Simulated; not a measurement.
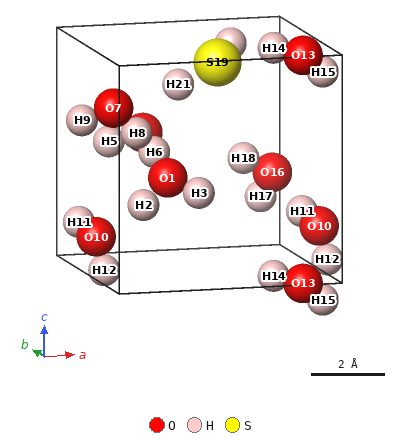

Figure 1. The input geometry (spheres-only view of the cell of the calculation, seen slightly off an axis; atoms are numbered from 1 in the order of the input).

# Run report: H14SO6, molecular dynamics (part 1 of 4)

The run: molecular dynamics of H14SO6 (disordered cell, 21 atoms in the cell). Method and program: DFT PBE-D3(BJ), scalar-relativistic, plane waves, PAW, no spin polarisation.

It belongs to a series of runs on one base structure; here: dynamics from the start. Figures and captions count atoms from 1; the log counts them from 0 in places.

**Input file**
```yaml
accuracy: low
crystal:
  lattice:
    - [6.415069, 0.0, 0.0]
    - [0.0, 6.415069, 0.0]
    - [0.0, 0.0, 6.415069]
  atoms:
    - { symbol: O, position: [0.32752695, 0.39098504, 0.42744522] }
    - { symbol: H, position: [0.22400738, 0.41054119, 0.3098331] }
    - { symbol: H, position: [0.44659413, 0.31889653, 0.36813452] }
    - { symbol: O, position: [0.33352944, 0.81171867, 0.55480653] }
    - { symbol: H, position: [0.19321853, 0.85674925, 0.5147457] }
    - { symbol: H, position: [0.34535445, 0.67198927, 0.49241172] }
    - { symbol: O, position: [0.06662342, 0.32703537, 0.75638792] }
    - { symbol: H, position: [0.1708334, 0.32990292, 0.64186804] }
    - { symbol: H, position: [-0.05691471, 0.39337347, 0.69748789] }
    - { symbol: O, position: [1.02925744, 0.47310309, 0.16949239] }
    - { symbol: H, position: [0.99183277, 0.61677578, 0.21245095] }
    - { symbol: H, position: [1.06525614, 0.47219876, 0.02119877] }
    - { symbol: O, position: [0.84033925, 0.05479198, 0.99704324] }
    - { symbol: H, position: [0.73917116, 0.16632085, 1.01627465] }
    - { symbol: H, position: [0.94742706, 0.12301778, 0.90946559] }
    - { symbol: O, position: [0.92380249, 0.84567057, 0.34635363] }
    - { symbol: H, position: [0.89798863, 0.94223598, 0.22647432] }
    - { symbol: H, position: [0.79069972, 0.83382529, 0.41761294] }
    - { symbol: S, position: [0.59752323, 0.55746421, 0.89235431] }
    - { symbol: H, position: [0.70527628, 0.73260511, 0.94161625] }
    - { symbol: H, position: [0.45251146, 0.67092337, 0.78348953] }
basis:
  ecutwfc: 420.0
kpoints:
  mp_grid: { grid: [1, 1, 1] }
hamiltonian:
  xc: pbe
  dispersion: d3bj
scf:
  occupations: { method: fermi_dirac, width: 0.05 }
  lower_state_search: "off"
md:
  timestep: 0.5
  n_steps: 300
  ensemble: nvt_langevin
  temperature: 1000.0
  initial_velocities: maxwell_boltzmann
  seed: 569848
  friction: 0.02
```

Launched with:
```bash
dft run input.yaml --threads 1 --pin off --max-ram 3072MiB --backend cpu --events-out ev --progress --plain --runs-dir out
```

**The program's output**
```
Warning: md: disabling space-group detection — thermal motion breaks the input geometry's symmetry, so no spatial operation reduces the k-mesh or symmetrises the density; time reversal is kept, so that k and −k are solved as one point where they differ and the mesh holds both, and exact exchange and, on two spinor components, a DFT+U term hold to it where the run has them: on two components no moment then forms, and a state that bears one, which a typed moment (crystal.atoms[].spin; refused beside efield: under a hybrid functional) reaches, can lie lower, under hf by electronvolts; crystal.symmetry.detect: false (a key that needs symmetry detection or time reversal refuses this as the deck is read) with time_reversal: false beside it drops time reversal too
Engine: dft, aarch64-unknown-linux-gnu
Pseudopotentials: kind: paw
Pseudopotential: O, paw, valence charge 6, recommended cutoff 420 eV (normal), O.paw
Pseudopotential: H, paw, valence charge 1, recommended cutoff 420 eV (normal), H.paw
Pseudopotential: S, paw, valence charge 6, recommended cutoff 420 eV (normal), S.paw
Functional definition: PBE
  parameter kappa = 0.804
  parameter beta = 0.06672455060314922
  exchange = pbe_x(kappa = kappa, mu = beta*pi^2/3)
  correlation = pbe_c(beta = beta)
Crystal: 21 atoms, lattice volume = 264.000 Å³
Basis set: ecut = 420 eV, 5137 PW (Γ), exchange–correlation on 90×90×90 points (8 copies of the dense FFT grid, shifted against one another)
Bands: 49, of which v1, the nominal top of the filled ones, is band 28 counted from 1 (27 counted from 0)
Symmetry: 1 space group operations
k-points: 1
Non-local potential: O, projectors of the file, l = 0: 2, l = 1: 2, l = 2: 1
Non-local potential: H, projectors of the file, l = 0: 2, l = 1: 1
Non-local potential: S, projectors of the file, l = 0: 2, l = 1: 2, l = 2: 2
PAW form: soft (Blöchl's): semilocal exchange-correlation on the pseudo side does not see the compensation charge
PAW one-centre angular grid: O, 110 points (default); XC on 64 Gauss nodes
PAW one-centre angular grid: H, 110 points (default); XC on 64 Gauss nodes
PAW one-centre angular grid: S, 110 points (default); XC on 64 Gauss nodes
Initial density: superposition of atomic densities (neutral atoms: chi_scale 0, normalization atom), corrected by the library's trained network
Initial wavefunctions: pseudopotential atomic-orbital guess
Functional: x = pbe(κ = 0.804, μ = 0.2195149727645171), c = pbe(β = 0.06672455060314922)
SCF iter   1: F=—  HF=-4532.419245 eV  |F-HF|=—  |Δ(HF+E_count)|=         —  Δρ=3.19e-3  dr2=3.19e-2  ethr=1.77e-3  ⟨swp⟩=6.0  Hψ=232  notcnv=0  defer=7
preconditioner: auto → Resta (q_TF=auto, 2.107 Å⁻¹)  ε∞=2.1  [insulator: Δε(μ)=3.902 eV  Ē_g=16.539 eV  σ=0.050 eV  W_gap=1.00  n_scr=32 (ndim 8)  ℏωp=17.1 eV  f_vac=0.318  D(μ)=0.00/eV (n_scr^D=0)  ε∞_Penn≈2.1]
SCF iter   2: F=—  HF=-4532.405330 eV  |F-HF|=—  |Δ(HF+E_count)|=   1.39e-2  Δρ=1.50e-3  dr2=6.02e-3  ethr=5.70e-5  ⟨swp⟩=2.0  Hψ=76  notcnv=0  defer=17
SCF iter   3: F=—  HF=-4532.403536 eV  |F-HF|=—  |Δ(HF+E_count)|=   1.79e-3  Δρ=6.08e-4  dr2=1.55e-3  ethr=1.07e-5  ⟨swp⟩=2.0  Hψ=57  notcnv=0  defer=17
SCF iter   4: F=—  HF=-4532.403226 eV  |F-HF|=—  |Δ(HF+E_count)|=   3.10e-4  Δρ=1.76e-4  dr2=9.57e-5  ethr=2.76e-6  ⟨swp⟩=2.0  Hψ=56  notcnv=0  defer=17
SCF iter   5: F=—  HF=-4532.403294 eV  |F-HF|=—  |Δ(HF+E_count)|=   6.83e-5  Δρ=8.63e-5  dr2=1.61e-5  ethr=1.71e-7  ⟨swp⟩=2.0  Hψ=55  notcnv=0  defer=17
SCF iter   6: F=—  HF=-4532.403289 eV  |F-HF|=—  |Δ(HF+E_count)|=   5.88e-6  Δρ=3.09e-5  dr2=1.97e-6  ethr=2.87e-8  ⟨swp⟩=2.0  Hψ=58  notcnv=0  defer=17
SCF iter   7: F=—  HF=-4532.403288 eV  |F-HF|=—  |Δ(HF+E_count)|=   9.26e-7  Δρ=6.57e-6  dr2=1.23e-7  ethr=3.52e-9  ⟨swp⟩=2.0  Hψ=55  notcnv=0  defer=17
SCF iter   8: F=-4532.403288 eV  HF=-4532.403288 eV  |F-HF|=1.28e-8  |Δ(HF+E_count)|=   7.41e-8  Δρ=2.49e-6  dr2=1.63e-8  ethr=3.75e-11  ⟨swp⟩=5.0  Hψ=151  notcnv=0
SCF 1 converged in 8 iterations: F = -4532.403288 eV  dr2 = 1.63e-8
  greatest PAW one-centre occupation: 0.865 electrons in one spin orbital (limit 2), on the O atom at site 3 (counted from 0), in its partial waves of l = 0
md step     0: t =     0.00 fs  T =   952.4 K  F+E_penalty+E_count = -4532.40328754 eV  E_kin = 2.585200 eV  (8 SCF iters)
Initial density: handed on by an earlier stage of this run
Initial wavefunctions: those handed on with the density
iter 1 solved again at ethr=4.88e-5 eV; its pass at ethr=3.10e-3 eV (dr2=2.73e-2 eV) is discarded
SCF iter   1: F=—  HF=-4532.324603 eV  |F-HF|=—  |Δ(HF+E_count)|=         —  Δρ=4.57e-3  dr2=2.83e-2  ethr=4.88e-5  ⟨swp⟩=5.0  Hψ=239  notcnv=0
preconditioner: auto → Resta (q_TF=auto, 2.107 Å⁻¹)  ε∞=2.1  [insulator: Δε(μ)=3.877 eV  Ē_g=16.463 eV  σ=0.050 eV  W_gap=1.00  n_scr=32 (ndim 8)  ℏωp=17.1 eV  f_vac=0.325  D(μ)=0.00/eV (n_scr^D=0)  ε∞_Penn≈2.1]
SCF iter   2: F=—  HF=-4532.319223 eV  |F-HF|=—  |Δ(HF+E_count)|=   5.38e-3  Δρ=2.00e-3  dr2=4.08e-3  ethr=4.88e-5  ⟨swp⟩=4.0  Hψ=92  notcnv=0
SCF iter   3: F=—  HF=-4532.318916 eV  |F-HF|=—  |Δ(HF+E_count)|=   3.08e-4  Δρ=8.85e-4  dr2=8.31e-4  ethr=7.29e-6  ⟨swp⟩=2.0  Hψ=68  notcnv=0
SCF iter   4: F=—  HF=-4532.318958 eV  |F-HF|=—  |Δ(HF+E_count)|=   4.29e-5  Δρ=1.14e-4  dr2=3.25e-5  ethr=1.48e-6  ⟨swp⟩=3.0  Hψ=78  notcnv=0
SCF iter   5: F=—  HF=-4532.319065 eV  |F-HF|=—  |Δ(HF+E_count)|=   1.07e-4  Δρ=5.49e-5  dr2=7.47e-6  ethr=5.81e-8  ⟨swp⟩=2.0  Hψ=68  notcnv=0
SCF iter   6: F=—  HF=-4532.319062 eV  |F-HF|=—  |Δ(HF+E_count)|=   3.33e-6  Δρ=2.43e-5  dr2=1.38e-6  ethr=1.33e-8  ⟨swp⟩=2.0  Hψ=68  notcnv=0
SCF iter   7: F=—  HF=-4532.319062 eV  |F-HF|=—  |Δ(HF+E_count)|=   7.28e-8  Δρ=4.59e-6  dr2=6.02e-8  ethr=2.47e-9  ⟨swp⟩=2.0  Hψ=70  notcnv=0
SCF iter   8: F=-4532.319062 eV  HF=-4532.319062 eV  |F-HF|=7.23e-9  |Δ(HF+E_count)|=   2.77e-8  Δρ=2.48e-6  dr2=1.28e-8  ethr=3.75e-11  ⟨swp⟩=5.0  Hψ=150  notcnv=0
SCF 2 converged in 8 iterations: F = -4532.319062 eV  dr2 = 1.28e-8
  greatest PAW one-centre occupation: 0.865 electrons in one spin orbital (limit 2), on the O atom at site 6 (counted from 0), in its partial waves of l = 0
md step     1: t =     0.50 fs  T =   912.9 K  F+E_penalty+E_count = -4532.31906209 eV  E_kin = 2.478008 eV  (8 SCF iters)
[... from here on the SCF iterations and repeated set-up lines of each step are left out, up to the last step ...]
md step     2: t =     1.00 fs  T =   821.8 K  F+E_penalty+E_count = -4532.09808113 eV  E_kin = 2.230704 eV  (8 SCF iters)
md step     3: t =     1.50 fs  T =   765.8 K  F+E_penalty+E_count = -4531.80972649 eV  E_kin = 2.078697 eV  (8 SCF iters)
md step     4: t =     2.00 fs  T =   683.1 K  F+E_penalty+E_count = -4531.55617816 eV  E_kin = 1.854133 eV  (8 SCF iters)
md step     5: t =     2.50 fs  T =   665.5 K  F+E_penalty+E_count = -4531.41626550 eV  E_kin = 1.806532 eV  (6 SCF iters)
md step     6: t =     3.00 fs  T =   709.8 K  F+E_penalty+E_count = -4531.38676742 eV  E_kin = 1.926592 eV  (7 SCF iters)
md step     7: t =     3.50 fs  T =   687.7 K  F+E_penalty+E_count = -4531.43359825 eV  E_kin = 1.866737 eV  (6 SCF iters)
md step     8: t =     4.00 fs  T =   731.7 K  F+E_penalty+E_count = -4531.53497515 eV  E_kin = 1.986262 eV  (7 SCF iters)
md step     9: t =     4.50 fs  T =   739.6 K  F+E_penalty+E_count = -4531.64121522 eV  E_kin = 2.007623 eV  (6 SCF iters)
md step    10: t =     5.00 fs  T =   737.6 K  F+E_penalty+E_count = -4531.71273985 eV  E_kin = 2.002256 eV  (8 SCF iters)
md step    11: t =     5.50 fs  T =   731.6 K  F+E_penalty+E_count = -4531.72262589 eV  E_kin = 1.985835 eV  (6 SCF iters)
md step    12: t =     6.00 fs  T =   740.6 K  F+E_penalty+E_count = -4531.65921292 eV  E_kin = 2.010376 eV  (6 SCF iters)
md step    13: t =     6.50 fs  T =   713.1 K  F+E_penalty+E_count = -4531.54322606 eV  E_kin = 1.935623 eV  (6 SCF iters)
md step    14: t =     7.00 fs  T =   710.0 K  F+E_penalty+E_count = -4531.39261828 eV  E_kin = 1.927371 eV  (7 SCF iters)
md step    15: t =     7.50 fs  T =   693.3 K  F+E_penalty+E_count = -4531.23888065 eV  E_kin = 1.881952 eV  (6 SCF iters)
md step    16: t =     8.00 fs  T =   690.3 K  F+E_penalty+E_count = -4531.15134496 eV  E_kin = 1.873855 eV  (6 SCF iters)
md step    17: t =     8.50 fs  T =   766.7 K  F+E_penalty+E_count = -4531.15240415 eV  E_kin = 2.081306 eV  (6 SCF iters)
md step    18: t =     9.00 fs  T =   794.1 K  F+E_penalty+E_count = -4531.17265185 eV  E_kin = 2.155601 eV  (6 SCF iters)
md step    19: t =     9.50 fs  T =   813.2 K  F+E_penalty+E_count = -4531.13118764 eV  E_kin = 2.207347 eV  (6 SCF iters)
md step    20: t =    10.00 fs  T =   815.4 K  F+E_penalty+E_count = -4531.02466209 eV  E_kin = 2.213404 eV  (8 SCF iters)
md step    21: t =    10.50 fs  T =   761.5 K  F+E_penalty+E_count = -4530.91437027 eV  E_kin = 2.067134 eV  (6 SCF iters)
md step    22: t =    11.00 fs  T =   728.9 K  F+E_penalty+E_count = -4530.85954019 eV  E_kin = 1.978636 eV  (7 SCF iters)
md step    23: t =    11.50 fs  T =   781.3 K  F+E_penalty+E_count = -4530.86902407 eV  E_kin = 2.120910 eV  (7 SCF iters)
md step    24: t =    12.00 fs  T =   772.9 K  F+E_penalty+E_count = -4530.92350720 eV  E_kin = 2.098034 eV  (6 SCF iters)
md step    25: t =    12.50 fs  T =   829.5 K  F+E_penalty+E_count = -4531.00329776 eV  E_kin = 2.251611 eV  (6 SCF iters)
md step    26: t =    13.00 fs  T =   903.5 K  F+E_penalty+E_count = -4531.08110819 eV  E_kin = 2.452541 eV  (6 SCF iters)
md step    27: t =    13.50 fs  T =   889.2 K  F+E_penalty+E_count = -4531.12405840 eV  E_kin = 2.413812 eV  (7 SCF iters)
md step    28: t =    14.00 fs  T =   871.0 K  F+E_penalty+E_count = -4531.12258778 eV  E_kin = 2.364160 eV  (7 SCF iters)
md step    29: t =    14.50 fs  T =   869.5 K  F+E_penalty+E_count = -4531.06708174 eV  E_kin = 2.360148 eV  (7 SCF iters)
md step    30: t =    15.00 fs  T =   807.2 K  F+E_penalty+E_count = -4530.97017217 eV  E_kin = 2.191045 eV  (8 SCF iters)
md step    31: t =    15.50 fs  T =   795.2 K  F+E_penalty+E_count = -4530.85846842 eV  E_kin = 2.158487 eV  (6 SCF iters)
md step    32: t =    16.00 fs  T =   742.4 K  F+E_penalty+E_count = -4530.74176348 eV  E_kin = 2.015298 eV  (6 SCF iters)
md step    33: t =    16.50 fs  T =   639.3 K  F+E_penalty+E_count = -4530.64368586 eV  E_kin = 1.735284 eV  (6 SCF iters)
md step    34: t =    17.00 fs  T =   618.0 K  F+E_penalty+E_count = -4530.60367982 eV  E_kin = 1.677628 eV  (6 SCF iters)
md step    35: t =    17.50 fs  T =   583.4 K  F+E_penalty+E_count = -4530.62137402 eV  E_kin = 1.583576 eV  (7 SCF iters)
md step    36: t =    18.00 fs  T =   583.8 K  F+E_penalty+E_count = -4530.67900316 eV  E_kin = 1.584709 eV  (6 SCF iters)
md step    37: t =    18.50 fs  T =   581.4 K  F+E_penalty+E_count = -4530.75059355 eV  E_kin = 1.578311 eV  (7 SCF iters)
md step    38: t =    19.00 fs  T =   584.1 K  F+E_penalty+E_count = -4530.79482948 eV  E_kin = 1.585423 eV  (6 SCF iters)
md step    39: t =    19.50 fs  T =   632.9 K  F+E_penalty+E_count = -4530.79545136 eV  E_kin = 1.718100 eV  (6 SCF iters)
md step    40: t =    20.00 fs  T =   646.7 K  F+E_penalty+E_count = -4530.77272272 eV  E_kin = 1.755486 eV  (8 SCF iters)
md step    41: t =    20.50 fs  T =   633.2 K  F+E_penalty+E_count = -4530.75328440 eV  E_kin = 1.718756 eV  (6 SCF iters)
md step    42: t =    21.00 fs  T =   648.1 K  F+E_penalty+E_count = -4530.73378418 eV  E_kin = 1.759265 eV  (7 SCF iters)
md step    43: t =    21.50 fs  T =   602.6 K  F+E_penalty+E_count = -4530.72037807 eV  E_kin = 1.635795 eV  (6 SCF iters)
md step    44: t =    22.00 fs  T =   590.3 K  F+E_penalty+E_count = -4530.71485630 eV  E_kin = 1.602328 eV  (6 SCF iters)
md step    45: t =    22.50 fs  T =   596.9 K  F+E_penalty+E_count = -4530.70984654 eV  E_kin = 1.620267 eV  (6 SCF iters)
md step    46: t =    23.00 fs  T =   547.4 K  F+E_penalty+E_count = -4530.68986697 eV  E_kin = 1.485859 eV  (6 SCF iters)
md step    47: t =    23.50 fs  T =   559.3 K  F+E_penalty+E_count = -4530.66751856 eV  E_kin = 1.518238 eV  (6 SCF iters)
md step    48: t =    24.00 fs  T =   561.1 K  F+E_penalty+E_count = -4530.66170573 eV  E_kin = 1.523196 eV  (6 SCF iters)
md step    49: t =    24.50 fs  T =   549.0 K  F+E_penalty+E_count = -4530.69279478 eV  E_kin = 1.490282 eV  (6 SCF iters)
md step    50: t =    25.00 fs  T =   566.9 K  F+E_penalty+E_count = -4530.76030383 eV  E_kin = 1.538914 eV  (8 SCF iters)
md step    51: t =    25.50 fs  T =   573.5 K  F+E_penalty+E_count = -4530.83278482 eV  E_kin = 1.556854 eV  (6 SCF iters)
md step    52: t =    26.00 fs  T =   596.5 K  F+E_penalty+E_count = -4530.89277990 eV  E_kin = 1.619243 eV  (7 SCF iters)
md step    53: t =    26.50 fs  T =   672.0 K  F+E_penalty+E_count = -4530.93604121 eV  E_kin = 1.824139 eV  (7 SCF iters)
md step    54: t =    27.00 fs  T =   693.5 K  F+E_penalty+E_count = -4530.97233535 eV  E_kin = 1.882543 eV  (7 SCF iters)
md step    55: t =    27.50 fs  T =   685.5 K  F+E_penalty+E_count = -4530.98804522 eV  E_kin = 1.860897 eV  (7 SCF iters)
md step    56: t =    28.00 fs  T =   688.8 K  F+E_penalty+E_count = -4530.95670449 eV  E_kin = 1.869753 eV  (7 SCF iters)
md step    57: t =    28.50 fs  T =   674.3 K  F+E_penalty+E_count = -4530.87083583 eV  E_kin = 1.830281 eV  (6 SCF iters)
md step    58: t =    29.00 fs  T =   647.6 K  F+E_penalty+E_count = -4530.77802684 eV  E_kin = 1.757827 eV  (7 SCF iters)
md step    59: t =    29.50 fs  T =   600.5 K  F+E_penalty+E_count = -4530.75334835 eV  E_kin = 1.630157 eV  (7 SCF iters)
md step    60: t =    30.00 fs  T =   614.4 K  F+E_penalty+E_count = -4530.81090939 eV  E_kin = 1.667880 eV  (8 SCF iters)
md step    61: t =    30.50 fs  T =   648.7 K  F+E_penalty+E_count = -4530.90129297 eV  E_kin = 1.760995 eV  (6 SCF iters)
md step    62: t =    31.00 fs  T =   671.8 K  F+E_penalty+E_count = -4530.97848731 eV  E_kin = 1.823564 eV  (6 SCF iters)
md step    63: t =    31.50 fs  T =   698.8 K  F+E_penalty+E_count = -4531.01295468 eV  E_kin = 1.896871 eV  (7 SCF iters)
md step    64: t =    32.00 fs  T =   689.0 K  F+E_penalty+E_count = -4531.00903220 eV  E_kin = 1.870200 eV  (6 SCF iters)
md step    65: t =    32.50 fs  T =   647.7 K  F+E_penalty+E_count = -4530.98040647 eV  E_kin = 1.758026 eV  (6 SCF iters)
md step    66: t =    33.00 fs  T =   581.2 K  F+E_penalty+E_count = -4530.94032688 eV  E_kin = 1.577558 eV  (7 SCF iters)
md step    67: t =    33.50 fs  T =   585.7 K  F+E_penalty+E_count = -4530.92696917 eV  E_kin = 1.589935 eV  (6 SCF iters)
md step    68: t =    34.00 fs  T =   638.9 K  F+E_penalty+E_count = -4530.95213014 eV  E_kin = 1.734208 eV  (6 SCF iters)
md step    69: t =    34.50 fs  T =   633.1 K  F+E_penalty+E_count = -4530.99536601 eV  E_kin = 1.718470 eV  (6 SCF iters)
md step    70: t =    35.00 fs  T =   640.2 K  F+E_penalty+E_count = -4531.03242101 eV  E_kin = 1.737701 eV  (8 SCF iters)
automatic band count: iteration 1 solves 32 bands in place of 49: the levels show a gap, and the empty bands left out lie too high to hold charge; the band table lists the bands solved (type scf.n_extra_bands for more)
preconditioner: auto → Re
[...]
iter 1 solved again at ethr=8.22e-5 eV; its pass at ethr=3.10e-3 eV (dr2=4.61e-2 eV) is discarded
SCF iter   1: F=—  HF=-4529.779386 eV  |F-HF|=—  |Δ(HF+E_count)|=         —  Δρ=5.98e-3  dr2=4.91e-2  ethr=8.22e-5  ⟨swp⟩=3.0  Hψ=248  notcnv=0
preconditioner: auto → Resta (q_TF=auto, 2.107 Å⁻¹)  ε∞=2.1  [insulator: Δε(μ)=3.239 eV  Ē_g=15.681 eV  σ=0.050 eV  W_gap=1.00  n_scr=32 (ndim 8)  ℏωp=16.8 eV  f_vac=0.289  D(μ)=0.00/eV (n_scr^D=0)  ε∞_Penn≈2.1]
SCF iter   2: F=—  HF=-4529.769570 eV  |F-HF|=—  |Δ(HF+E_count)|=   9.82e-3  Δρ=2.45e-3  dr2=5.74e-3  ethr=8.22e-5  ⟨swp⟩=2.0  Hψ=95  notcnv=0
SCF iter   3: F=—  HF=-4529.769088 eV  |F-HF|=—  |Δ(HF+E_count)|=   4.83e-4  Δρ=1.13e-3  dr2=1.07e-3  ethr=1.02e-5  ⟨swp⟩=2.0  Hψ=74  notcnv=0
SCF iter   4: F=—  HF=-4529.769230 eV  |F-HF|=—  |Δ(HF+E_count)|=   1.43e-4  Δρ=4.02e-4  dr2=1.53e-4  ethr=1.91e-6  ⟨swp⟩=3.0  Hψ=59  notcnv=0
SCF iter   5: F=—  HF=-4529.769259 eV  |F-HF|=—  |Δ(HF+E_count)|=   2.88e-5  Δρ=9.61e-5  dr2=1.43e-5  ethr=2.73e-7  ⟨swp⟩=2.0  Hψ=55  notcnv=0
SCF iter   6: F=—  HF=-4529.769220 eV  |F-HF|=—  |Δ(HF+E_count)|=   3.90e-5  Δρ=1.52e-5  dr2=7.90e-7  ethr=2.56e-8  ⟨swp⟩=2.0  Hψ=56  notcnv=0
SCF iter   7: F=—  HF=-4529.769221 eV  |F-HF|=—  |Δ(HF+E_count)|=   3.55e-7  Δρ=3.46e-6  dr2=3.32e-8  ethr=1.41e-9  ⟨swp⟩=2.0  Hψ=51  notcnv=0
SCF iter   8: F=-4529.769221 eV  HF=-4529.769221 eV  |F-HF|=4.94e-9  |Δ(HF+E_count)|=   2.18e-8  Δρ=2.04e-6  dr2=8.16e-9  ethr=3.75e-11  ⟨swp⟩=5.0  Hψ=149  notcnv=0
SCF 301 converged in 8 iterations: F = -4529.769221 eV  dr2 = 8.16e-9
md step   300: t =   150.00 fs  T =   920.1 K  F+E_penalty+E_count = -4529.76922057 eV  E_kin = 2.497441 eV  (8 SCF iters)
```

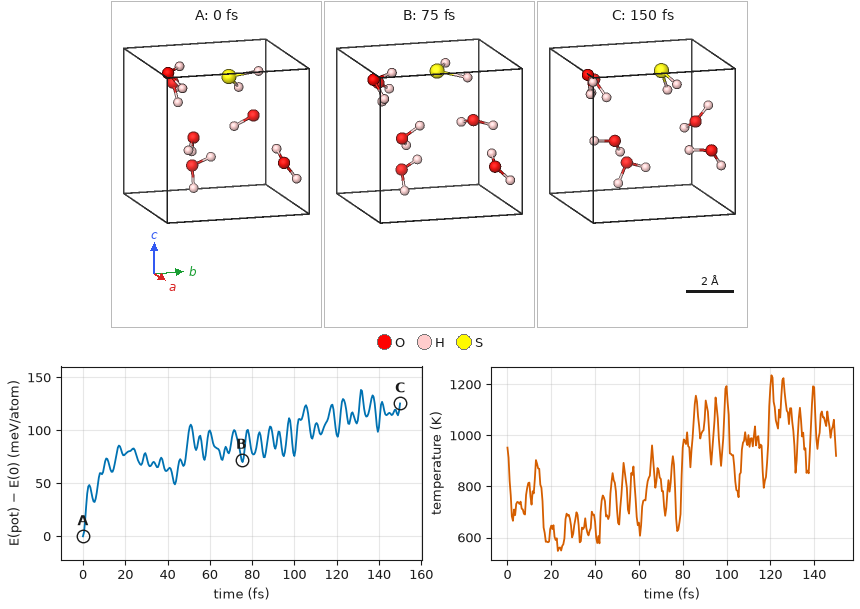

Figure 2. Frames of the molecular dynamics (ball-and-stick, simulation cell, seen slightly off an axis) above the curves, on which the letters mark them. The trajectory kept here has 301 frames over 150 fs. The temperature starts at 952 K, ranges from 547 to 1236 K and averages 995 K over the second half. The potential energy ends 125.4 meV/atom above its first value. With the common drift removed, the root-mean-square displacement is 0.83 Å, and H5 has moved furthest (1.55 Å).

```
SCF converged after 8 iterations
Free energy (F): -4529.769221 eV
Harris-Foulkes:  -4529.769221 eV  (|F-HF|=4.94e-9)
Internal energy: -4529.769221 eV  (E = F + TS)
E sigma→0 (E₀):  -4529.769221 eV
Fermi energy:    -0.449188 eV
--- Per-component energies (eV) ---
  E_band       = -541.330507
  E_kinetic    = 1350.393531
  E_local      = -4260.045658  (includes V_loc(G=0)·N_el)
  E_nonlocal   = 341.997206
  E_hartree    = 1532.596904
  E_xc         = -659.820570
  E_vxc        = -806.393985  (∫ρ·V_xc dr)
  E_paw        = -1559.674389  (= ΣΔE_a)
  E_vpaw       = -232.475884  (= ΣTr[D̂ρ^β])
  E_aug_tail   = -0.002399  (compensation charges beyond the density's cutoff)
  E_ewald      = -1274.511713
  E_disp       = -0.702132  (pairwise vdW)
  E_smearing   = -0.000000  (= −TS)
  E_closure    = -0.000000  (closes the sum)
  Σ components = -4529.769221   (vs F -4529.769221, Δ=0.00e0)
```

Run time: the PBE-D3(BJ) dynamics run behind this (21 atoms in its input) needed 5 min of wall time on one thread of Arm Neoverse V2, with a peak memory of 0.38 GiB. The host was shared, and the program was a development build.
